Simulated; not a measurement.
# Simulated scanning tunnelling microscopy of Pt(111)-(2x2)-S, hcp site

Constant-current images of Pt(111)-(2x2)-S, hcp site, simulated with PBE, 12 × 12 k-points in the plane, at a sample bias of −1.5 V and +1.5 V. Heights count from the topmost atom.

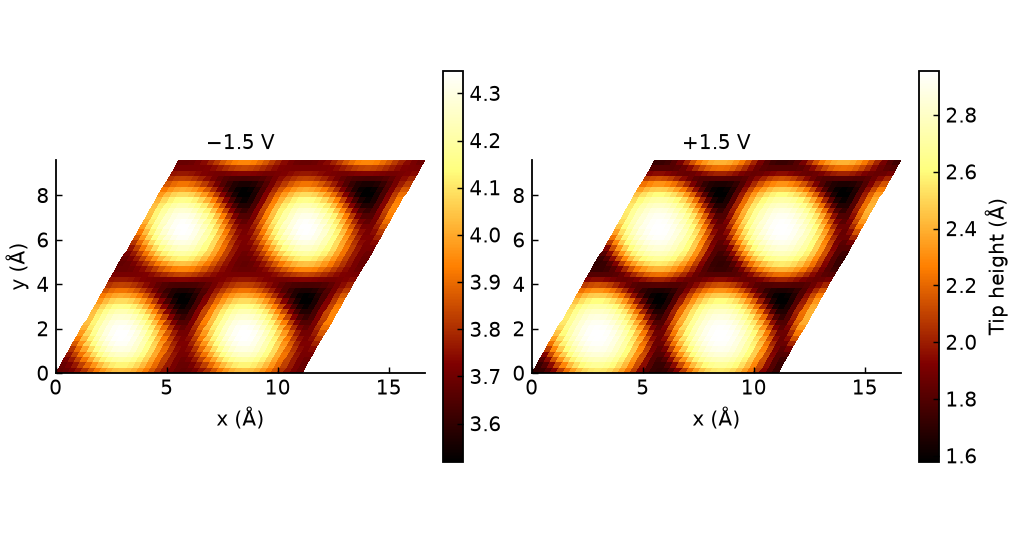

At −1.5 V, where electrons tunnel out of filled states of the sample, the tip stands highest over an S atom of the outermost layer, and its height varies by 0.83 Å. At +1.5 V, where electrons tunnel into empty states of the sample, the tip stands highest over an S atom of the outermost layer, and its height varies by 1.38 Å. Both polarities show the maximum at the same kind of site. The images rest on the density of states at the tip's centre (Tersoff–Hamann), without a real tip's shape or forces.

Measured cost: 1.9 min on 4 threads of Arm Neoverse V2, shared host (SCF and DOS, PBE, Pt16S, 17 atoms, k-mesh 12×12×1, cutoff 420 eV).
